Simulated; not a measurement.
**WTe2H: geometry relaxation (part 1 of 4)**

WTe2H (slab, 4 atoms in the cell), computed with DFT PBE+D3(BJ), scalar-relativistic, plane waves, PAW, PAW set soft_1, spin-polarised.

The input holds or restrains some coordinates. Forces given for the steps count only the free coordinates.

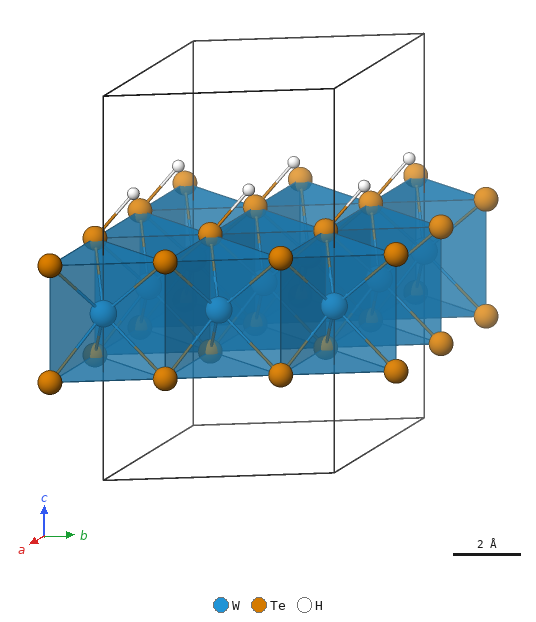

Fig. 1: The starting structure (polyhedral view of the 2 × 2 repeat of the cell, with the vacuum cut short, seen slightly off an axis; polyhedra are completed across the faces of the cell). An atom can appear more than once, as a periodic image.

**Key numbers**

```json
{"quantity": "outcome", "value": "converged under the restraints of the input"}
{"quantity": "electrons treated", "value": "47"}
{"quantity": "free energy", "value": "−24361.5325 eV"}
{"quantity": "work function, top face", "value": "4.20 eV"}
{"quantity": "work function, bottom face", "value": "4.03 eV"}
{"quantity": "Fermi energy", "value": "2.470 eV"}
{"quantity": "gap on the k-point mesh", "value": "none (metallic)"}
{"quantity": "net moment of the cell", "value": "0.00 μB"}
{"quantity": "integrated absolute moment", "value": "0.00 μB"}
{"quantity": "final volume", "value": "204.28 Å³"}
{"quantity": "work function (upper face)", "value": "4.20 eV"}
{"quantity": "largest force (length of the vector) at the end, held atoms and coordinates included", "value": "0.491 eV/Å"}
{"quantity": "hardware", "value": "1 thread of Arm Neoverse V1, 24 GiB of memory available, shared host"}
{"quantity": "wall time", "value": "7.6 min"}
{"quantity": "peak memory", "value": "0.65 GiB"}
```

**Notes**

Warnings of the run: some starting moments were not kept; the exchange-correlation potential is rough where the density is thin. Spin–orbit coupling is left out, which matters for W.

**The input**
```yaml
crystal:
  lattice:
    - [3.5098376592, 0.0, 0.0]
    - [-1.7549188296, 3.039608576, 0.0]
    - [0.0, 0.0, 19.1482054656]
  atoms:
    - { symbol: W, position: [0.0, 0.0, 0.3041591936] }
    - { symbol: Te, position: [0.3333333333, 0.6666666667, 0.399421527] }
    - { symbol: Te, position: [0.3333333333, 0.6666666667, 0.2088968602] }
    - { symbol: H, position: [0.3333333333, 1.0, 0.4699708658], spin: 1.0 }
basis:
  ecutwfc: 420
kpoints:
  mp_grid: { grid: [9, 9, 1] }
hamiltonian:
  xc: pbe
  pseudopotentials: { kind: paw, paw: { folder: soft_1 } }
  dispersion: d3bj
scf:
  occupations: { method: gaussian, width: 0.05 }
output:
  forces: true
  eigenvalues: true
  populations: true
  write_density: true
  write_potential: true
  elf: true
  volumetric_format: npy
magnetization:
  spin_polarized: true
relax:
  adjacent_minimum: "off"
  f_tol: 0.025
  max_steps: 30
  constraints: [{ sites: [0, 2] }, { sites: [3], fix: xy }]
efield:
  axis: 3
  dipole_correction: true
  ramp_width: 0.04
```

Launch command:
```bash
dft run input.yaml --threads 1 --pin off --max-ram 3072MiB --backend cpu --events-out ev --progress --plain --runs-dir out
```

**What the program printed**
```
Engine: dft, aarch64-unknown-linux-gnu
Pseudopotentials: kind: paw
Pseudopotential: W, paw, valence charge 14, recommended cutoff 420 eV (normal), [file]
Pseudopotential: Te, paw, valence charge 16, recommended cutoff 420 eV (normal), [file]
Pseudopotential: H, paw, valence charge 1, recommended cutoff 420 eV (normal), [file]
Functional definition: PBE
  parameter kappa = 0.804
  parameter beta = 0.06672455060314922
  exchange = pbe_x(kappa = kappa, mu = beta*pi^2/3)
  correlation = pbe_c(beta = beta)
Crystal: 4 atoms, lattice volume = 204.283 Å³
Basis set: ecut = 420 eV, 3969 PW (Γ), exchange–correlation on 48×48×256 points (8 copies of the dense FFT grid, shifted against one another)
Bands: 29, of which v1, the nominal top of the filled ones, is band 24 counted from 1 (23 counted from 0)
Symmetry: 1 space group operations
k-points: 41 of 81 (time reversal used)
Non-local potential: W, projectors of the file, l = 0: 3, l = 1: 2, l = 2: 2, l = 3: 1
Non-local potential: Te, projectors of the file, l = 0: 2, l = 1: 2, l = 2: 2, l = 3: 1
Non-local potential: H, projectors of the file, l = 0: 2, l = 1: 1
PAW form: soft (Blöchl's): semilocal exchange-correlation on the pseudo side does not see the compensation charge
PAW one-centre angular grid: W, 590 points (default); XC on 64 Gauss nodes
PAW one-centre angular grid: Te, 590 points (default); XC on 64 Gauss nodes
PAW one-centre angular grid: H, 110 points (default); XC on 64 Gauss nodes
Initial density: superposition of atomic densities (neutral atoms: chi_scale 0, normalization atom)
Starting moments: Σ|m| = 1 μB on 1 of 4 sites
Initial wavefunctions: pseudopotential atomic-orbital guess
Functional: x = pbe(κ = 0.804, μ = 0.2195149727645171), c = pbe(β = 0.06672455060314922)
SCF iter   1: F=—  HF=-24361.398842 eV  |F-HF|=—  |Δ(HF+E_count)|=         —  Δρ=1.34e-2 (↑1.19e-2 ↓1.34e-2)  dr2=3.17e0  dr2_m=1.05e-1  M=0.661 μB ∫|m|=0.721 μB  β_m=0.30  ethr=3.10e-3  p=0.000 e·Å  D=1.61e-6 V/Å  ΔV_dip=-0.00 eV  dr2_dipole=2.96e-2  V_vac-E_F(+/−)=5.20/5.20 eV  ⟨swp⟩=10.9  Hψ=13533  notcnv=0
efield: sawtooth ramp at fractional position 0.8194 (placed from the atoms, in the widest stretch of the axis that holds none; the zero of the levels goes with the place), width 0.0400; the density the first Hamiltonian is built on has a dipole p = 0.000 e·Å; the dipole correction subtracts the counter field D = 1.61e-6 V/Å, which shifts the + side's vacuum level by -0.00 eV against the − side's; the planar-averaged density in the ramp window peaks in size at 1.0e-6 e/Å³
preconditioner: auto → LDOS  [metal: Δε(μ)=0.014 eV  Ē_g=7.924 eV  σ=0.050 eV  W_gap=0.16  n_scr=30 (ndim 8)  ℏωp=11.3 eV  f_vac=0.583  D(μ)=1.23/eV (n_scr^D=6)]
spin=Collinear: LDOS preconditioning applied to the charge; magnetization (m = ρ↑ − ρ↓) channel mixes plain (no charge-response kernel on spin).
SCF iter   2: F=—  HF=-24361.268399 eV  |F-HF|=—  |Δ(HF+E_count)|=   1.30e-1  Δρ=1.15e-2 (↑7.37e-3 ↓1.15e-2)  dr2=6.23e-1  dr2_m=8.69e-2  M=0.570 μB ∫|m|=0.621 μB  β_m=0.30  ethr=3.10e-3  p=-0.038 e·Å  D=-3.34e-2 V/Å  ΔV_dip=0.64 eV  dr2_dipole=8.15e-2  V_vac-E_F(+/−)=4.76/4.12 eV  ⟨swp⟩=2.9  Hψ=3645  notcnv=0  defer=92  κ⁻¹=1.0e0(r=1)
SCF iter   3: F=—  HF=-24361.327841 eV  |F-HF|=—  |Δ(HF+E_count)|=   5.94e-2  Δρ=9.46e-3 (↑4.85e-3 ↓9.46e-3)  dr2=1.65e-1  dr2_m=6.41e-2  M=0.516 μB ∫|m|=0.559 μB  β_m=0.30  ethr=1.33e-3  p=-0.024 e·Å  D=-2.14e-2 V/Å  ΔV_dip=0.41 eV  dr2_dipole=6.50e-3  V_vac-E_F(+/−)=4.53/4.12 eV  ⟨swp⟩=2.1  Hψ=2895  notcnv=0  defer=92  κ⁻¹=1.1e-1(r=2)
SCF iter   4: F=—  HF=-24361.384077 eV  |F-HF|=—  |Δ(HF+E_count)|=   5.62e-2  Δρ=7.41e-3 (↑3.28e-3 ↓7.41e-3)  dr2=6.37e-2  dr2_m=4.56e-2  M=0.479 μB ∫|m|=0.517 μB  β_m=0.30  ethr=3.51e-4  p=-0.011 e·Å  D=-1.00e-2 V/Å  ΔV_dip=0.19 eV  dr2_dipole=2.08e-3  V_vac-E_F(+/−)=4.32/4.13 eV  ⟨swp⟩=2.5  Hψ=3379  notcnv=0  defer=92  κ⁻¹=2.1e-3(r=3)
SCF iter   5: F=—  HF=-24361.422639 eV  |F-HF|=—  |Δ(HF+E_count)|=   3.86e-2  Δρ=4.97e-3 (↑3.44e-3 ↓4.97e-3)  dr2=8.78e-3  dr2_m=3.25e-2  M=0.447 μB ∫|m|=0.482 μB  β_m=0.30  ethr=1.36e-4  p=-0.006 e·Å  D=-5.44e-3 V/Å  ΔV_dip=0.10 eV  dr2_dipole=2.10e-4  V_vac-E_F(+/−)=4.16/4.05 eV  ⟨swp⟩=2.3  Hψ=3405  notcnv=0  defer=92  κ⁻¹=1.2e-4(r=4)
SCF iter   6: F=—  HF=-24361.449846 eV  |F-HF|=—  |Δ(HF+E_count)|=   2.72e-2  Δρ=3.77e-3 (↑3.26e-3 ↓3.77e-3)  dr2=2.31e-3  dr2_m=2.27e-2  M=0.412 μB ∫|m|=0.445 μB  β_m=0.30  ethr=1.87e-5  p=-0.005 e·Å  D=-4.15e-3 V/Å  ΔV_dip=0.08 eV  dr2_dipole=2.64e-4  V_vac-E_F(+/−)=4.12/4.04 eV  ⟨swp⟩=2.0  Hψ=3563  notcnv=0  defer=92  κ⁻¹=5.6e-5(r=5)
SCF iter   7: F=—  HF=-24361.468212 eV  |F-HF|=—  |Δ(HF+E_count)|=   1.84e-2  Δρ=3.10e-3 (↑2.76e-3 ↓3.10e-3)  dr2=9.63e-4  dr2_m=1.59e-2  M=0.374 μB ∫|m|=0.406 μB  β_m=0.30  ethr=4.92e-6  p=-0.006 e·Å  D=-5.69e-3 V/Å  ΔV_dip=0.11 eV  dr2_dipole=2.93e-6  V_vac-E_F(+/−)=4.13/4.02 eV  ⟨swp⟩=2.4  Hψ=3310  notcnv=0  defer=89  κ⁻¹=2.8e-5(r=6)
SCF iter   8: F=—  HF=-24361.480603 eV  |F-HF|=—  |Δ(HF+E_count)|=   1.24e-2  Δρ=2.49e-3 (↑2.49e-3 ↓2.42e-3)  dr2=2.03e-4  dr2_m=1.12e-2  M=0.343 μB ∫|m|=0.373 μB  β_m=1.07  ethr=2.05e-6  p=-0.006 e·Å  D=-5.57e-3 V/Å  ΔV_dip=0.11 eV  dr2_dipole=4.94e-7  V_vac-E_F(+/−)=4.13/4.03 eV  ⟨swp⟩=2.7  Hψ=3497  notcnv=0  defer=89
Mixer restart at iter 8: flushing history
spin-set hold released at iteration 8 (site moments contracting): the magnetisation degrees of freedom join the quasi-Newton model from the next iteration; the mixer history was flushed
SCF iter   9: F=—  HF=-24361.501749 eV  |F-HF|=—  |Δ(HF+E_count)|=   2.11e-2  Δρ=1.01e-3 (↑9.35e-4 ↓1.01e-3)  dr2=3.39e-4  dr2_m=1.73e-3  M=0.268 μB ∫|m|=0.291 μB  β_m=0.39  ethr=4.32e-7  p=-0.007 e·Å  D=-5.87e-3 V/Å  ΔV_dip=0.11 eV  dr2_dipole=6.87e-6  V_vac-E_F(+/−)=4.11/4.00 eV  ⟨swp⟩=4.3  Hψ=5515  notcnv=0  defer=89
density mixer auto → msr1: a metal under ldos (density of states about μ 0.69 of a free-electron gas's, 30 screened modes)
SCF iter  10: F=—  HF=-24361.506655 eV  |F-HF|=—  |Δ(HF+E_count)|=   4.91e-3  Δρ=5.38e-4 (↑5.34e-4 ↓5.38e-4)  dr2=1.99e-4  dr2_m=5.09e-4  M=0.199 μB ∫|m|=0.218 μB  β_m=0.69  ethr=4.32e-7  p=-0.007 e·Å  D=-6.26e-3 V/Å  ΔV_dip=0.12 eV  dr2_dipole=3.88e-6  V_vac-E_F(+/−)=4.10/3.98 eV  ⟨swp⟩=3.9  Hψ=4589  notcnv=0  defer=90
SCF iter  11: F=—  HF=-24361.509340 eV  |F-HF|=—  |Δ(HF+E_count)|=   2.68e-3  Δρ=3.09e-4 (↑3.09e-4 ↓2.83e-4)  dr2=4.04e-5  dr2_m=1.60e-4  M=0.131 μB ∫|m|=0.142 μB  β_m=0.85  ethr=4.23e-7  p=-0.008 e·Å  D=-6.76e-3 V/Å  ΔV_dip=0.13 eV  dr2_dipole=8.42e-7  V_vac-E_F(+/−)=4.11/3.98 eV  ⟨swp⟩=3.0  Hψ=4989  notcnv=0  defer=90
SCF iter  12: F=—  HF=-24361.509920 eV  |F-HF|=—  |Δ(HF+E_count)|=   5.80e-4  Δρ=1.68e-4 (↑1.68e-4 ↓1.59e-4)  dr2=2.34e-5  dr2_m=4.59e-5  M=0.084 μB ∫|m|=0.090 μB  β_m=0.92  ethr=3.32e-8  p=-0.008 e·Å  D=-6.97e-3 V/Å  ΔV_dip=0.13 eV  dr2_dipole=5.55e-7  V_vac-E_F(+/−)=4.11/3.98 eV  ⟨swp⟩=23.2  Hψ=28387  notcnv=0
SCF iter  13: F=—  HF=-24361.510077 eV  |F-HF|=—  |Δ(HF+E_count)|=   1.57e-4  Δρ=1.07e-4 (↑1.07e-4 ↓9.42e-5)  dr2=6.31e-6  dr2_m=1.80e-5  M=0.059 μB ∫|m|=0.063 μB  β_m=0.96  ethr=3.32e-8  p=-0.008 e·Å  D=-7.15e-3 V/Å  ΔV_dip=0.14 eV  dr2_dipole=7.90e-7  V_vac-E_F(+/−)=4.12/3.98 eV  ⟨swp⟩=16.8  Hψ=25892  notcnv=0
SCF iter  14: F=—  HF=-24361.510158 eV  |F-HF|=—  |Δ(HF+E_count)|=   8.04e-5  Δρ=5.86e-5 (↑5.86e-5 ↓5.79e-5)  dr2=4.92e-6  dr2_m=5.85e-6  M=0.037 μB ∫|m|=0.039 μB  β_m=0.98  ethr=1.34e-8  p=-0.008 e·Å  D=-7.15e-3 V/Å  ΔV_dip=0.14 eV  dr2_dipole=3.59e-7  V_vac-E_F(+/−)=4.12/3.98 eV  ⟨swp⟩=16.1  Hψ=25487  notcnv=0
SCF iter  15: F=—  HF=-24361.510190 eV  |F-HF|=—  |Δ(HF+E_count)|=   3.24e-5  Δρ=3.15e-5 (↑3.13e-5 ↓3.15e-5)  dr2=3.69e-6  dr2_m=1.57e-6  M=0.020 μB ∫|m|=0.021 μB  β_m=0.95  ethr=1.05e-8  p=-0.008 e·Å  D=-7.12e-3 V/Å  ΔV_dip=0.14 eV  dr2_dipole=5.11e-7  V_vac-E_F(+/−)=4.11/3.98 eV  ⟨swp⟩=15.8  Hψ=23415  notcnv=0
SCF iter  16: F=—  HF=-24361.510202 eV  |F-HF|=—  |Δ(HF+E_count)|=   1.17e-5  Δρ=1.14e-5 (↑1.10e-5 ↓1.14e-5)  dr2=1.05e-6  dr2_m=1.58e-7  M=0.007 μB ∫|m|=0.007 μB  β_m=0.88  ethr=7.85e-9  p=-0.008 e·Å  D=-7.04e-3 V/Å  ΔV_dip=0.13 eV  dr2_dipole=2.00e-7  V_vac-E_F(+/−)=4.11/3.98 eV  ⟨swp⟩=15.3  Hψ=21705  notcnv=0
SCF iter  17: F=-24361.510203 eV  HF=-24361.510203 eV  |F-HF|=1.01e-7  |Δ(HF+E_count)|=   1.52e-6  Δρ=3.49e-6 (↑3.49e-6 ↓3.24e-6)  dr2=1.91e-7  dr2_m=5.26e-9  M=0.001 μB ∫|m|=0.001 μB  ethr=2.24e-9  p=-0.008 e·Å  D=-6.99e-3 V/Å  ΔV_dip=0.13 eV  dr2_dipole=3.70e-8  V_vac-E_F(+/−)=4.11/3.98 eV  ⟨swp⟩=14.0  Hψ=21033  notcnv=0
WARN: the starting moments were not kept: the SCF closed with an absolute magnetisation of 8.2e-4 μB, where they sum to 1 μB in size (1 site). That is at most 0.1 of that sum. Measured as dr2_m measures the in/out step, that magnetisation stands 8.8e-8 eV from none, at or under the dr2_threshold of 1.6e-5 eV: it is no larger than a step whose dr2_m would equal this threshold. The system may hold no moment; this SCF shows only that its start led to no more than that. To try another start: raise the starting moments (crystal.atoms[].spin, magnetization.per_species, magnetization.initial_magnetization, or on a non-collinear deck that types none of these the spinor_matrix: blocks that start its atoms; where the total moment is fixed, keep their sum and leave initial_magnetization as it is; typed ones take the place of any that the run laid by itself, positive ones on a crystal's lanthanoids without a Hubbard term where scf.initial_density.shell_occupations: [] is typed) or, if the notice of its spin-set hold's release reads "site moments contracting" or "site moments show no strong build", lengthen the hold (scf.mixing.spin_hold: { on: { confirm: 4 } }). Each may lead to a state that holds a moment. A second SCF, from the converged charge density, with the starting moments and any scf.initial_density.shell_occupations laid on it anew, would have followed, and was not run: the deck does not ask for one (magnetization.retry_lost_moments is false, the default). To let it run, set magnetization.retry_lost_moments: true and run the deck again, where that key's refused combinations let it; where memory then withholds it, that run's warning says so.
SCF 1 converged in 17 iterations: F = -24361.510203 eV  dr2 = 1.91e-7
  greatest PAW one-centre occupation: 0.999 electrons in one spin orbital (limit 2), on the W atom at site 0 (counted from 0), in its partial waves of l = 0
relax step   1: F+E_penalty+E_count = -24361.51020327 eV  Δ(F+E_penalty+E_count) = +0.000e0 eV  max|allowed force component| = 3.172e-1 eV/Å  Δτ_max = 0.0000 Å  (17 SCF iters, dr2 threshold 1.56e-5 eV, accepted)
Initial density: handed on by an earlier stage of this run
Starting moments: Σ|m| = 1 μB on 1 of 4 sites; this step starts from the density that it was given
Initial wavefunctions: those handed on with the density
iter 1 solved again at ethr=1.79e-4 eV; its pass at ethr=3.10e-3 eV (dr2=8.39e-2 eV) is discarded
```
